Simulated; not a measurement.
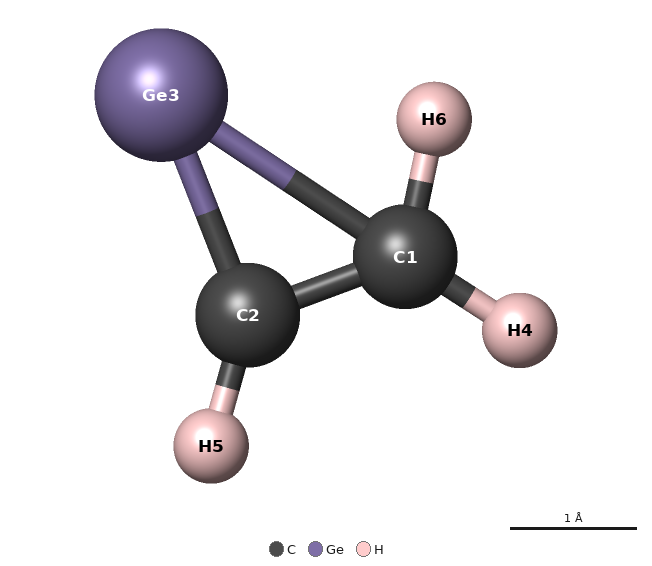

The view is orthographic, and the bar gives the scale. The species has charge +1 and is a spin singlet. Computed geometry: PBE0-D4/def2-TZVP optimisation. No frequency run is at hand to confirm it as a minimum.

Reconstruct the coordinates (Å) as seen: x to the right, y up, z towards the viewer, origin at the mean of the atomic positions.

```xyz
6
C2H3Ge
C    0.60   0.03  -0.05
C   -0.65  -0.44   0.04
Ge  -1.34   1.32   0.17
H    1.51  -0.56  -0.15
H   -0.95  -1.48   0.02
H    0.83   1.12  -0.03
```

The PBE0-D4/def2-TZVP run behind this (6 atoms in its input) took 19 s (wall time) on 2 threads of Arm Neoverse V2. The host was shared, so the time is rough. The program was a development build.
